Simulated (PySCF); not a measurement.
**CH₇FOSi₂ (SMILES OC(F)([SiH3])[SiH3]): density, localisation and related maps**

```xyz
12

C    -0.3643   -0.0612    0.4244
Si    1.3768    0.5590    0.9367
Si   -0.7211   -0.1174   -1.4615
O    -0.5386   -1.2920    1.0307
F    -1.2866    0.8641    0.9539
H     1.4674    0.5410    2.4236
H     1.5555    1.9484    0.4229
H     2.4134   -0.3309    0.3357
H    -0.7067    1.2515   -2.0501
H     0.2942   -0.9787   -2.1364
H    -2.0753   -0.7360   -1.6159
H    -1.3781   -1.6784    0.7461
```

Geometry: PBE0-D3(BJ)/def2-SVP.

These are results of PySCF, PBE0/pcSseg-2, SCF density, gas phase, non-relativistic, not measurements.

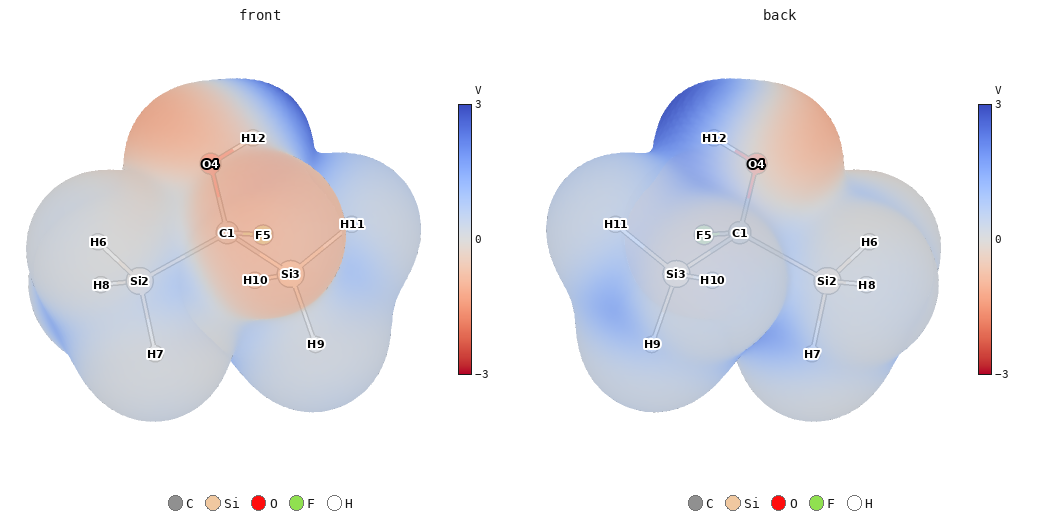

Figure 1. The molecular electrostatic potential painted on the density surface at 0.002 e/bohr³, seen from the front and from behind; the colour scale runs from red (negative) to blue (positive).

### Where is the surface potential most negative and most positive?

The most negative region (about −1.1 V) lies over O4, the most positive (about +2.6 V) over H12. O4 is a likely acceptor of a hydrogen bond.

### How polar is the molecule by this calculation?

Its dipole moment is 1.51 D.

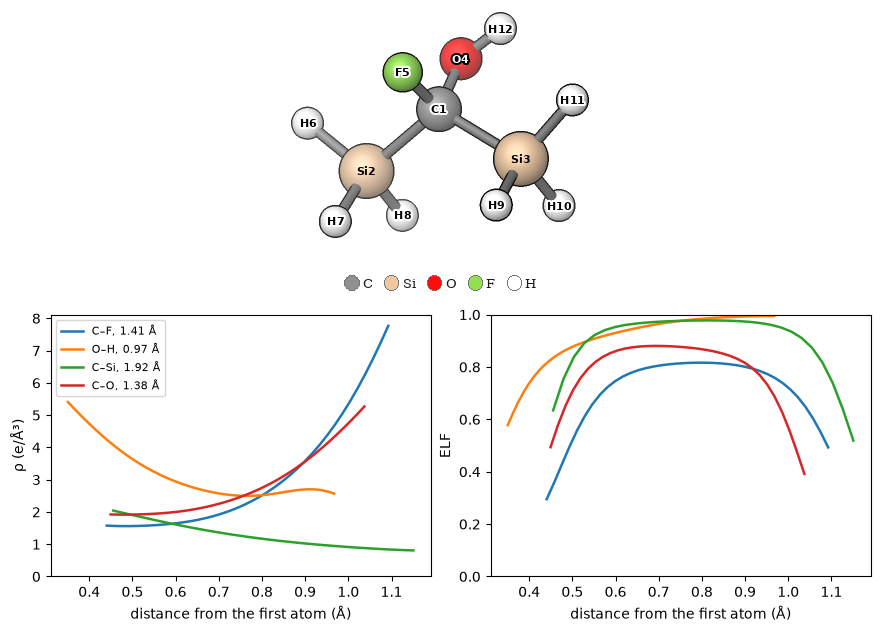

Figure 2. Electron density and ELF along straight lines between neighbouring atoms. The curves leave out the atomic cores. The structure is drawn too.

### Compare the contacts.

C–F (1.41 Å): ρ is about 1.9 e/Å³ halfway, with its minimum of 1.6 e/Å³ about 0.5 Å from C; the ELF peaks at about 0.80 between the atoms; a polar covalent bond.
O–H (0.97 Å): ρ is about 3.8 e/Å³ halfway; the ELF climbs to about 1 towards the hydrogen, as it does in any bond to H; a covalent bond by its length.
C–Si (1.92 Å): ρ is about 0.96 e/Å³ halfway; the ELF peaks at about 1 between the atoms: a shared electron pair.
C–O (1.38 Å): ρ is about 2.2 e/Å³ halfway, with its minimum of 1.9 e/Å³ about 0.5 Å from C; the ELF peaks at about 0.90 between the atoms: a shared but strongly polarised pair.

Run time: the PBE0/pcSseg-2 NMR shielding run behind this (12 atoms in its input) needed 50 s of wall time on one thread of Arm Neoverse V1, with a peak memory of 1.1 GiB. The host was shared with other jobs, which can slow a run.
